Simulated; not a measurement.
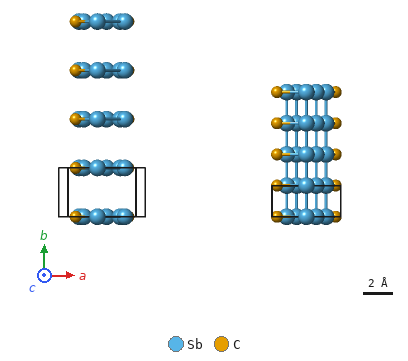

Two geometries of solid Sb5C2 (a generated structure, set up in P2/m) (coarse preliminary run), drawn at one scale. One is the start of a relaxation, the other its converged end. A ball-and-stick model of the cell of the calculation, repeated 1 × 4 × 1 with one cell outlined, seen along the c axis.

Method: DFT PBE, scalar-relativistic, plane waves, PAW. Settings: plane-wave cutoff 420 eV; k-point mesh 4 × 8 × 4; occupations gaussian; smearing width 0.1 eV; no spin polarisation; cell and atoms relaxed; force threshold 0.04 eV/Å; at most 70 steps.

Which geometry has the lower energy?

Answer. The left one is the relaxed one. The largest moves relative to the cell, 1.21 Å, are those of Sb atoms. By element the largest moves are Sb 1.21 Å, C 1.02 Å. The volume changes by +147.1 %, with a 4.862 → 5.601 Å (+15.2 %), b 2.175 → 3.406 Å (+56.6 %), c 6.971 → 10.002 Å (+43.5 %), β 98.9° → 109.4°. Near-neighbour distances that change, for instance: Sb–Sb 2.206 → 4.086 Å, Sb–Sb 2.175 → 3.406 Å, Sb–Sb 2.162 → 3.150 Å, Sb–Sb 2.170 → 3.118 Å. Near contacts open: Sb–Sb (2.21 → 4.09 Å). Among the angles between lasting bonds that change: Sb–C–Sb 178.0° → 112.9°, Sb–Sb–C 91.0° → 150.4°, Sb–Sb–C 178.8° → 135.9°. The space group stays P2/m (No. 10). After 25 accepted moves (29 points after the start) the energy has fallen by 8455 meV per atom. The largest force component goes from 14 to 0.03 eV/Å. The pressure goes from 384.45 to 0.01 GPa. The line search rejected the trial step at point 19 of the run, counted from 0. At 3 points the geometry stayed and the basis and grid were re-selected for the new cell (energy shift of 298 meV per atom at most each time). Cost: 8.5 min on 1 thread of Arm Neoverse V2, on a shared host, peak memory 0.59 GiB.
